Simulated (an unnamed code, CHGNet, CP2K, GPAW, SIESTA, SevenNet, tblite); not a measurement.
**Other levels on Janus WSSe zigzag nanoribbon, bare edges (72 atoms)**

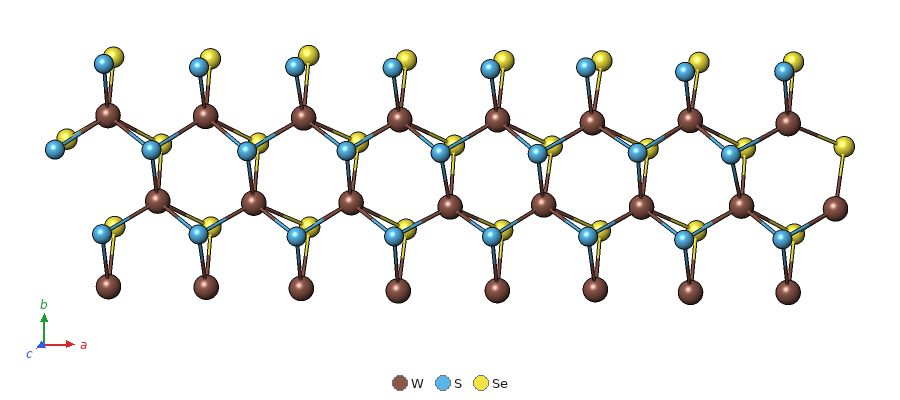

The cell (tungsten brown, sulfur blue, selenium yellow). Some periodic images of atoms are drawn too.

The cell holds 72 atoms: 24 W, 24 S and 24 Se. Cell: a = 25.760 Å, b = 19.436 Å, c = 15.230 Å, α = 90.0°, β = 90.0°, γ = 90.0°. It derives from WSeS (Janus WSSe). Janus WSSe (a = 3.22 Å), rectangular cell with x along the zigzag direction; strip nominally 8 Å wide, 8 periods, 12 Å of vacuum; not relaxed, displaced by a Gaussian of 0.02 Å. Then every atom was moved at random, 0.03 Å r.m.s. a Cartesian component. Vacuum lies along b and c. The structure repeats along a.

Geometry: as built.

The reference, a calculation:

```
method                 : Kohn-Sham DFT, PBE, PAW, plane waves (unnamed code); cutoff 420 eV, Γ point, fermi-dirac smearing of 0.05 eV; PAW set soft_2
r.m.s. force component : 0.9704 eV/Å
longest force          : 3.435 eV/Å
SCF cycles             : 16
time                   : 99 s on 16 threads of Arm Neoverse N1, shared host
CPU time               : 25 min
```

Runs, in no order:
A. CP2K PBE, DZVP-UZH, 210/60 Ry, diagonalisation: Kohn-Sham DFT, PBE, GTH-PBE pseudopotentials, Gaussian and plane waves, DZVP-MOLOPT (UZH set), diagonalisation
B. SIESTA PBE, DZP, shift 0.04 Ry, mesh 300 Ry: Kohn-Sham DFT, PBE, PseudoDojo 0.4.1 norm-conserving pseudopotentials (converted to PSML), numerical atomic orbitals (DZP), diagonalisation
C. CHGNet r2SCAN potential: machine-learned interatomic potential CHGNet r2SCAN, trained on r2SCAN plane-wave data
D. GPAW LDA, LCAO dzp, h 0.2 Å: Kohn-Sham DFT, LDA, PAW, atomic orbitals (dzp)

**Question.** Rank the runs by how far their forces lie from the reference's, least first.

A, D, C, B.

```csv
run,"Δ force, r.m.s. (meV/Å)",share of r.m.s. force (%)
"A. CP2K PBE, DZVP-UZH, 210/60 Ry, diagonalisation",46.4,4.79
"D. GPAW LDA, LCAO dzp, h 0.2 Å",212,21.9
C. CHGNet r2SCAN potential,315,32.4
"B. SIESTA PBE, DZP, shift 0.04 Ry, mesh 300 Ry",549,56.6
```

The runs have no spin polarisation, so moments on W can't form, and no Hubbard term. The electronic-structure runs sample only Γ, in a cell whose periodic width is 26 Å.

[Logs are printed without paths, hosts, clocks, repeated set-up lines and the standing remarks that a program may print on its own settings, such as how far it seeks lower states.]

[Hosts, paths, dates, database ids (printed as entryN), source tags and the programs' standing remarks are cut or masked in the printed files.]
